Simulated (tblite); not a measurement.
## Run report: C5H12BNSi, geometry relaxation

The run: geometry relaxation of C5H12BNSi, SMILES NB[Si]1(C2CC2)CC1. Method and program: GFN2-xTB geometry optimisation, gas phase (tblite 0.8.0).

It belongs to a series of runs on one base structure; here: C replaced by Si.

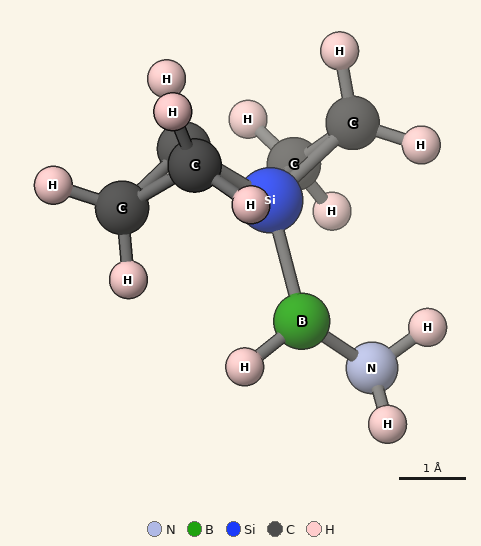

The input geometry (ball-and-stick view, seen at a tilt). Bond lengths as drawn: B–H 1.19 Å, B–N 1.51 Å, B–Si 1.94 Å, C–C 1.49 to 1.53 Å, C–H 1.10 to 1.12 Å, C–Si 1.84 to 1.85 Å and H–N 1.05 to 1.06 Å.

**Input file**
```
{"job": {"kind": "relax", "xc": "GFN2-xTB", "basis": "xTB"}, "charge": 0, "multiplicity": 1}
N     -2.526600     1.673500    -0.291000
B     -1.043000     1.461200    -0.071700
Si    -0.219800    -0.289200    -0.224400
C      1.588700    -0.459200     0.054200
C      2.418500     0.775400    -0.058900
C      2.068000     0.265600     1.307600
C     -1.150600    -1.451300    -1.327800
C     -1.194100    -1.811800     0.161900
H     -3.047300     0.953500     0.271100
H     -2.730200     2.628700     0.123400
H     -0.355500     2.384900    -0.355600
H      2.052400    -1.473300    -0.032500
H      1.952500     1.748100    -0.301300
H      3.446900     0.665000    -0.461400
H      1.331800     0.804300     1.936700
H      2.913900    -0.211400     1.841500
H     -0.598500    -2.153600    -1.990600
H     -2.151800    -1.097300    -1.676900
H     -2.124100    -1.637200     0.731100
H     -0.636500    -2.765100     0.361500
```

The first line tells a small driver script what to run in tblite; the rest is the geometry in Å.

Machine: 1 CPU thread, shared host.

Command:
```bash
OMP_NUM_THREADS=1 python <driver script> task.json out
```

**What the program printed**
```
step      E/eV     max force
  0    -614.60407    3.866
  1    -615.12587    2.667
  2    -615.44678    1.866
  3    -615.57763    0.946
  4    -615.70905    0.867
  5    -615.75162    0.763
  6    -615.79718    0.597
  7    -615.81342    0.429
  8    -615.82985    0.355
  9    -615.84243    0.283
 10    -615.85052    0.165
 11    -615.85528    0.138
 12    -615.85917    0.137
 13    -615.86253    0.182
 14    -615.86552    0.162
 15    -615.86859    0.126
 16    -615.87185    0.148
 17    -615.87496    0.107
 18    -615.87743    0.109
 19    -615.87935    0.104
 20    -615.88134    0.119
 21    -615.88397    0.138
 22    -615.88737    0.142
 23    -615.89112    0.159
 24    -615.89454    0.133
 25    -615.89761    0.141
 26    -615.90084    0.152
 27    -615.90474    0.167
 28    -615.90883    0.166
 29    -615.91191    0.115
 30    -615.91387    0.100
 31    -615.91569    0.122
 32    -615.91806    0.163
 33    -615.92076    0.163
 34    -615.92294    0.111
 35    -615.92413    0.061
 36    -615.92474    0.052
 37    -615.92525    0.061
 38    -615.92577    0.074
 39    -615.92618    0.064
 40    -615.92645    0.048
 41    -615.92667    0.038
 42    -615.92688    0.040
 43    -615.92711    0.037
 44    -615.92727    0.029
 45    -615.92738    0.023
 46    -615.92748    0.024
 47    -615.92757    0.027
 48    -615.92767    0.028
 49    -615.92778    0.025
 50    -615.92791    0.025
 51    -615.92806    0.031
 52    -615.92824    0.036
 53    -615.92843    0.035
 54    -615.92865    0.052
 55    -615.92897    0.063
 56    -615.92946    0.059
 57    -615.93013    0.069
 58    -615.93083    0.064
 59    -615.93140    0.048
 60    -615.93179    0.046
 61    -615.93209    0.043
 62    -615.93239    0.039
 63    -615.93271    0.037
 64    -615.93304    0.049
 65    -615.93335    0.046
 66    -615.93361    0.040
 67    -615.93384    0.041
 68    -615.93405    0.038
 69    -615.93423    0.035
 70    -615.93439    0.029
 71    -615.93454    0.029
 72    -615.93477    0.040
 73    -615.93494    0.043
 74    -615.93517    0.033
 75    -615.93533    0.028
 76    -615.93546    0.030
 77    -615.93557    0.027
 78    -615.93570    0.034
 79    -615.93583    0.046
 80    -615.93597    0.041
 81    -615.93611    0.035
 82    -615.93626    0.034
 83    -615.93641    0.028
 84    -615.93655    0.035
 85    -615.93669    0.027
 86    -615.93684    0.031
 87    -615.93703    0.033
 88    -615.93723    0.040
 89    -615.93743    0.042
 90    -615.93760    0.039
 91    -615.93779    0.030
 92    -615.93800    0.033
 93    -615.93814    0.038
 94    -615.93829    0.028
 95    -615.93840    0.021
 96    -615.93853    0.023
 97    -615.93865    0.022
 98    -615.93875    0.024
 99    -615.93879    0.010
100    -615.93880    0.009
```

**Trajectory as extended XYZ (Å, eV, eV/Å), 5 of the 101 frames kept, from step=0 to step=100**
```
20
Properties=species:S:1:pos:R:3:forces:R:3 step=0 energy=-614.60407
N    -2.5266    1.6735   -0.2910    2.0180   0.2950   3.2840
B    -1.0430    1.4612   -0.0717   -1.6400   0.2500  -1.6460
Si   -0.2198   -0.2892   -0.2244   -0.1950   1.8400   0.4010
C     1.5887   -0.4592    0.0542    0.8870  -0.7690   0.8430
C     2.4185    0.7754   -0.0589    0.5600   0.5580  -0.1030
C     2.0680    0.2656    1.3076    0.6490  -0.3120   0.1130
C    -1.1506   -1.4513   -1.3278   -1.2990  -0.7390  -0.7180
C    -1.1941   -1.8118    0.1619    0.0880  -1.5710   0.4120
H    -3.0473    0.9535    0.2711    0.2940   1.0110  -1.1580
H    -2.7302    2.6287    0.1234   -0.2260  -1.4930  -1.0810
H    -0.3555    2.3849   -0.3556   -0.3030   0.0940   0.4240
H     2.0524   -1.4733   -0.0325   -0.1800   1.1060  -0.3890
H     1.9525    1.7481   -0.3013    0.2480  -0.8960  -0.2710
H     3.4469    0.6650   -0.4614   -0.7410   0.2170   0.5560
H     1.3318    0.8043    1.9367    0.7880  -0.3370  -0.5290
H     2.9139   -0.2114    1.8415   -0.8650   0.3710  -0.0740
H    -0.5985   -2.1536   -1.9906   -0.8600   0.5790   0.5440
H    -2.1518   -1.0973   -1.6769    1.2030  -0.4830  -0.1810
H    -2.1241   -1.6372    0.7311    0.5230  -0.7230  -0.6390
H    -0.6365   -2.7651    0.3615   -0.9500   1.0040   0.2120
20
Properties=species:S:1:pos:R:3:forces:R:3 step=25 energy=-615.89761
N    -2.4199    1.7248    0.0340   -0.0830   0.0180   0.0080
B    -1.0586    1.5714   -0.1153   -0.0030   0.0110   0.0110
Si   -0.2998   -0.2052   -0.2296   -0.0400   0.0040   0.0910
C     1.5510   -0.4122    0.0813    0.0100  -0.0550  -0.0090
C     2.4719    0.7632   -0.0686    0.0130   0.0390   0.0620
C     2.1417    0.2523    1.2950    0.0460   0.0220  -0.0050
C    -1.1194   -1.5337   -1.3227    0.0210   0.0440   0.0430
C    -1.2629   -1.8052    0.1727    0.0160  -0.0330  -0.0580
H    -3.0535    0.9503    0.1415   -0.0170  -0.0360  -0.0500
H    -2.9020    2.6076    0.0420   -0.0010   0.0860   0.0430
H    -0.4093    2.5498   -0.1910   -0.0560   0.0130  -0.0030
H     1.9844   -1.3675   -0.1765    0.0630  -0.1040  -0.0160
H     2.0619    1.7161   -0.3663   -0.0540  -0.0110  -0.0280
H     3.4686    0.5938   -0.4513   -0.0160  -0.0190   0.0140
H     1.4907    0.8434    1.9251    0.0220   0.0120  -0.0660
H     2.9152   -0.2592    1.8489   -0.0050  -0.0420  -0.0050
H    -0.5440   -2.2448   -1.8998   -0.0500   0.0220   0.0720
H    -2.0368   -1.2553   -1.8254    0.0480  -0.0830  -0.0360
H    -2.2707   -1.8151    0.5712    0.0490   0.1150  -0.0660
H    -0.7138   -2.6638    0.5318    0.0370  -0.0050  -0.0040
20
Properties=species:S:1:pos:R:3:forces:R:3 step=50 energy=-615.92791
N    -2.4989    1.7409    0.0402    0.0010   0.0000  -0.0070
B    -1.1290    1.6031   -0.0581    0.0060  -0.0060   0.0000
Si   -0.3178   -0.1519   -0.2151   -0.0190   0.0020   0.0040
C     1.5308   -0.4239    0.0741   -0.0050  -0.0090   0.0040
C     2.4849    0.7212   -0.1076    0.0100   0.0080   0.0100
C     2.1786    0.2262    1.2655    0.0120   0.0150   0.0010
C    -1.0244   -1.5425   -1.3101   -0.0040   0.0080  -0.0050
C    -1.2744   -1.7551    0.1755    0.0100   0.0160   0.0150
H    -3.1411    0.9652    0.0348    0.0160  -0.0100  -0.0090
H    -2.9729    2.6256    0.1239   -0.0050   0.0080  -0.0050
H    -0.4968    2.5954   -0.0316   -0.0100  -0.0050   0.0150
H     1.9252   -1.3970   -0.1906    0.0080  -0.0240   0.0030
H     2.0858    1.6791   -0.4057   -0.0040   0.0070  -0.0020
H     3.4646    0.5179   -0.5143    0.0040   0.0030  -0.0220
H     1.5664    0.8451    1.9050    0.0040   0.0080   0.0040
H     2.9471   -0.3150    1.7979   -0.0020  -0.0020   0.0080
H    -0.3615   -2.2522   -1.7819    0.0070  -0.0020  -0.0020
H    -1.9013   -1.3628   -1.9149   -0.0190   0.0070  -0.0080
H    -2.3086   -1.7145    0.4885    0.0010  -0.0040   0.0010
H    -0.7618   -2.5943    0.6215   -0.0130  -0.0180  -0.0040
20
Properties=species:S:1:pos:R:3:forces:R:3 step=75 energy=-615.93533
N    -2.5084    1.6938   -0.0402   -0.0280  -0.0050   0.0010
B    -1.1371    1.5764    0.0572    0.0140   0.0130  -0.0020
Si   -0.3071   -0.1663   -0.1208    0.0020   0.0110  -0.0010
C     1.5462   -0.4404    0.1341   -0.0020  -0.0080   0.0010
C     2.4884    0.6958   -0.1528   -0.0060  -0.0130  -0.0110
C     2.2510    0.2689    1.2567    0.0130   0.0230  -0.0100
C    -1.0373   -1.4845   -1.2890    0.0040   0.0020  -0.0030
C    -1.3149   -1.7572    0.1817    0.0070   0.0050  -0.0050
H    -3.1184    0.9083   -0.1993   -0.0040   0.0070  -0.0010
H    -3.0152    2.5606    0.0391    0.0070   0.0040  -0.0060
H    -0.5328    2.5681    0.2433    0.0020  -0.0010   0.0170
H     1.9284   -1.4271   -0.0980    0.0050  -0.0080  -0.0010
H     2.0687    1.6360   -0.4806    0.0050  -0.0100   0.0200
H     3.4455    0.4747   -0.6032   -0.0060  -0.0020   0.0110
H     1.6744    0.9195    1.8981   -0.0090   0.0060  -0.0170
H     3.0480   -0.2453    1.7748   -0.0160  -0.0060  -0.0020
H    -0.3837   -2.1909   -1.7790   -0.0100  -0.0050  -0.0100
H    -1.9001   -1.2563   -1.8990    0.0050   0.0000  -0.0040
H    -2.3513   -1.6822    0.4821    0.0140  -0.0190   0.0140
H    -0.8494   -2.6411    0.5917    0.0030   0.0050   0.0080
20
Properties=species:S:1:pos:R:3:forces:R:3 step=100 energy=-615.93880
N    -2.5140    1.7058   -0.0794    0.0020  -0.0050   0.0020
B    -1.1547    1.5719    0.1215   -0.0030   0.0000  -0.0010
Si   -0.3131   -0.1598   -0.1080   -0.0040  -0.0010   0.0040
C     1.5391   -0.4435    0.1422   -0.0010  -0.0010  -0.0050
C     2.5005    0.6666   -0.1789   -0.0040   0.0000   0.0010
C     2.2479    0.2952    1.2433    0.0030   0.0020  -0.0040
C    -1.0500   -1.4677   -1.2844    0.0030   0.0020  -0.0010
C    -1.2879   -1.7724    0.1869   -0.0010   0.0000   0.0000
H    -3.1115    0.9388   -0.3422    0.0010   0.0040  -0.0030
H    -3.0230    2.5693    0.0188    0.0060   0.0020   0.0040
H    -0.5670    2.5430    0.4301    0.0040  -0.0020  -0.0030
H     1.9095   -1.4427   -0.0533   -0.0050  -0.0050   0.0010
H     2.0988    1.6025   -0.5389    0.0020  -0.0010   0.0020
H     3.4568    0.4133   -0.6134   -0.0070   0.0060   0.0000
H     1.6744    0.9778    1.8534    0.0040  -0.0010  -0.0040
H     3.0302   -0.2144    1.7867   -0.0020   0.0050   0.0060
H    -0.4048   -2.1571   -1.8084    0.0040  -0.0020   0.0020
H    -1.9310   -1.2366   -1.8670    0.0010   0.0010   0.0010
H    -2.3165   -1.7298    0.5169   -0.0030  -0.0050   0.0000
H    -0.7890   -2.6498    0.5710    0.0000   0.0000  -0.0020
```

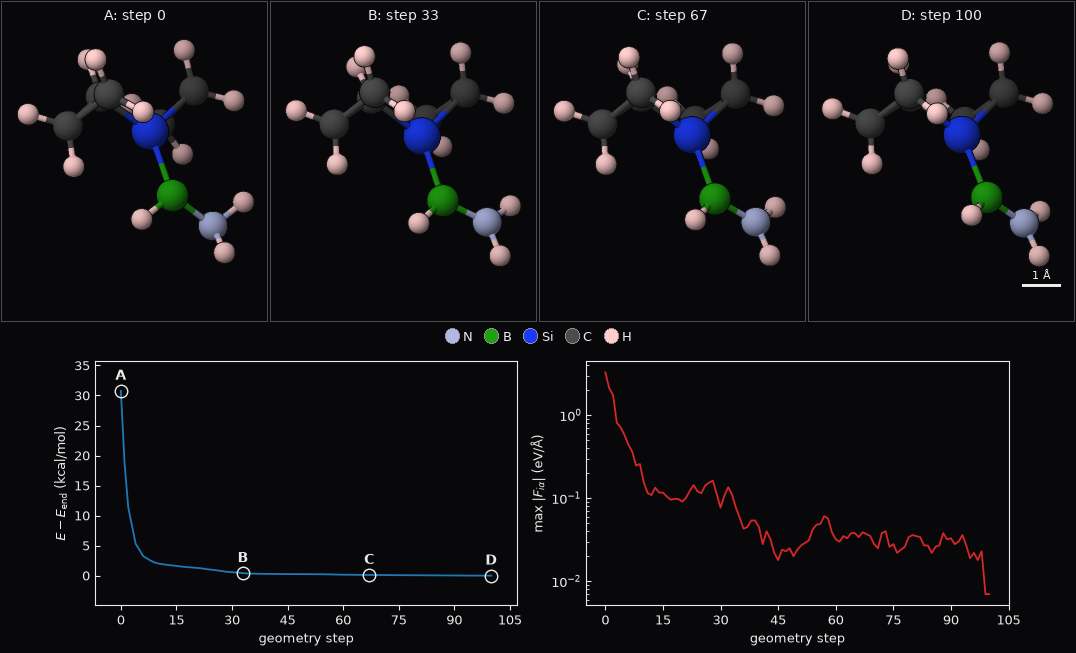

Frames of the relaxation (ball-and-stick view, seen at a tilt) above the curves, on which the letters mark them (steps are counted from 0).

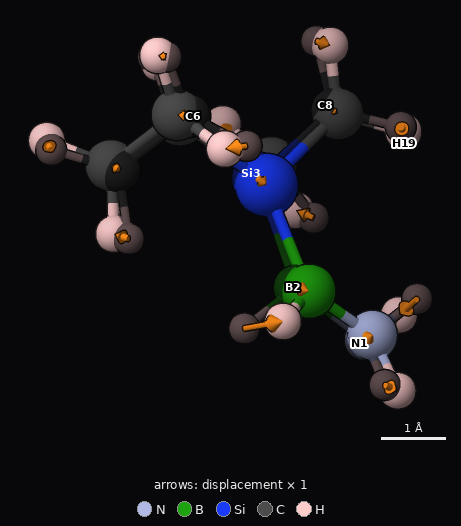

Start (faint) and end (solid) with the displacements as orange arrows, at true length (ball-and-stick view, seen at a tilt). The two geometries are laid on each other by the best rigid fit. The atom that moves furthest after the best rigid fit is H11 (0.84 Å). Largest moves by element: H 0.84 Å, B 0.26 Å, N 0.22 Å, Si 0.20 Å, C 0.19 Å. Distances before and after: N1–B2 1.515 → 1.381 Å, Si3–C7 1.853 → 1.907 Å, N1–H10 1.061 → 1.007 Å, Si3–C4 1.838 → 1.890 Å. Among the angles that change: B2–N1–H10 104.9° → 124.5°, B2–N1–H9 108.2° → 123.2°, C4–Si3–C7 121.8° → 110.9°. After 100 geometry steps the energy has fallen by 30.8 kcal/mol. The largest force component goes from 3.3 to 0.007 eV/Å. (Atoms are counted from 1 in the order of the input.)

**Results in brief**

| quantity | value |
| --- | --- |
| outcome | converged |
| total energy | −615.9388 eV |
| wall time | 1.4 s |
| peak memory | 0.18 GiB |

Hardware: one thread of Arm Neoverse N1. The machine was shared with other jobs.
